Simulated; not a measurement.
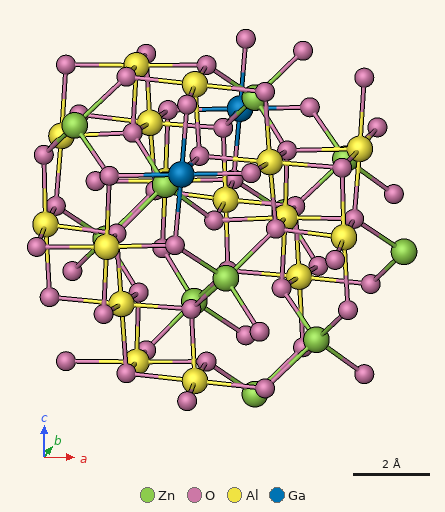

This is the input geometry for a relaxation of a defect cell of composition Zn₈O₃₂Al₁₄Ga. Style: ball-and-stick. Shown: the atoms within 5.8 Å of the atom that moves most (axes of the cell of the calculation (origin shifted)), slightly off an axis.

Method: DFT, PBEsol, PAW, plane waves.

Settings: plane-wave cutoff 420 eV; k-point mesh 1 × 1 × 1; mesh shifted by (0.25, 0.25, 0.25); collinear spin; atoms relaxed in a fixed cell; force threshold 0.03 eV/Å; at most 80 steps.

```
Zn O Al Ga
1.0
     8.09081    0.00000    0.00000
     0.00000    8.09081    0.00000
     0.00000    0.00000    8.09081
Zn O Al Ga
8 32 14 1
Direct
  0.88006 0.37306 0.37585
  0.37351 0.87627 0.37688
  0.37256 0.37798 0.87264
  0.12491 0.12784 0.12766
  0.88067 0.87608 0.87627
  0.62595 0.62899 0.12743
  0.62634 0.12074 0.62740
  0.12024 0.62326 0.62214
  0.50972 0.01907 0.23053
  0.73805 0.24106 0.23963
  0.51325 0.23505 0.01359
  0.73621 0.01750 0.01300
  0.01475 0.51499 0.23153
  0.23836 0.73498 0.23758
  0.01428 0.73548 0.01341
  0.23798 0.51807 0.01447
  0.01433 0.01295 0.73563
  0.23880 0.23785 0.73214
  0.01406 0.23765 0.51803
  0.23798 0.01354 0.51570
  0.26398 0.26490 0.26690
  0.48287 0.48744 0.26419
  0.49190 0.26452 0.48761
  0.26326 0.48661 0.48842
  0.51910 0.51208 0.73415
  0.73584 0.73745 0.73655
  0.51730 0.73300 0.51196
  0.73242 0.51825 0.51111
  0.76639 0.76686 0.27001
  0.98654 0.98136 0.26526
  0.98989 0.76031 0.48665
  0.76165 0.98217 0.48578
  0.75965 0.26350 0.75953
  0.98657 0.48368 0.76703
  0.98714 0.25951 0.98369
  0.76734 0.48616 0.98482
  0.26518 0.76838 0.76030
  0.49114 0.98503 0.76123
  0.48290 0.76705 0.98695
  0.26327 0.98616 0.98398
  0.74810 0.25608 0.99888
  0.75154 0.00115 0.25520
  0.99917 0.50230 0.99890
  0.25150 0.75402 0.99646
  0.00152 0.00140 0.49751
  0.24998 0.24533 0.49839
  0.25065 0.50562 0.24442
  0.50225 0.25598 0.24801
  0.75021 0.74688 0.49856
  0.25318 0.00124 0.74646
  0.75313 0.49904 0.75002
  0.99801 0.74888 0.25491
  0.00026 0.25233 0.75105
  0.49936 0.74557 0.75002
  0.50202 0.50053 0.50037
```

Predict the outcome.

Answer. Over 6 geometry steps the energy falls by 2.010 eV per cell of the calculation. The largest force component goes from 2.5 to 0.0098 eV/Å. O9 moves most: 0.22 Å roughly along [1 0 2]. By element the largest moves are O 0.22 Å, Zn 0.08 Å, Al 0.07 Å, Ga 0.02 Å. The lattice vectors keep their values. Among the contacts that change: O12–Al42 1.968 → 1.846 Å, O28–Ga55 1.872 → 1.986 Å, O9–Al42 1.972 → 1.867 Å, Zn2–O9 1.988 → 1.893 Å. Among the angles between lasting bonds that change: O9–Al42–O12 80.3° → 94.3°, O9–Al48–O11 80.6° → 93.3°, O11–Al41–O12 81.8° → 94.3°. The program noted that the starting moments weren't kept. The run took 5.7 s on 1 × NVIDIA GB200 with 8 threads of Arm Neoverse-V2, peak memory 1.8 GiB.

After the run, drawn alike:

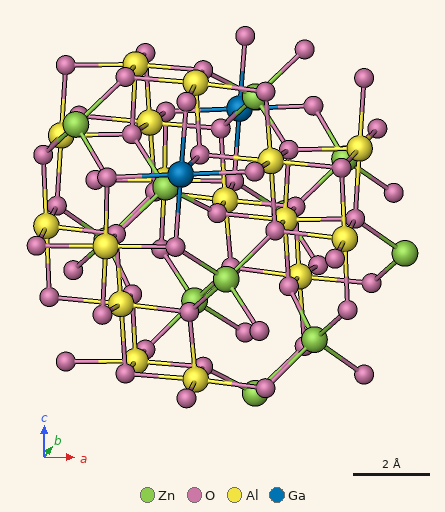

Limits of the set-up: the periodic images lie only 8.1 Å apart, so the values are limited by the cell's size.
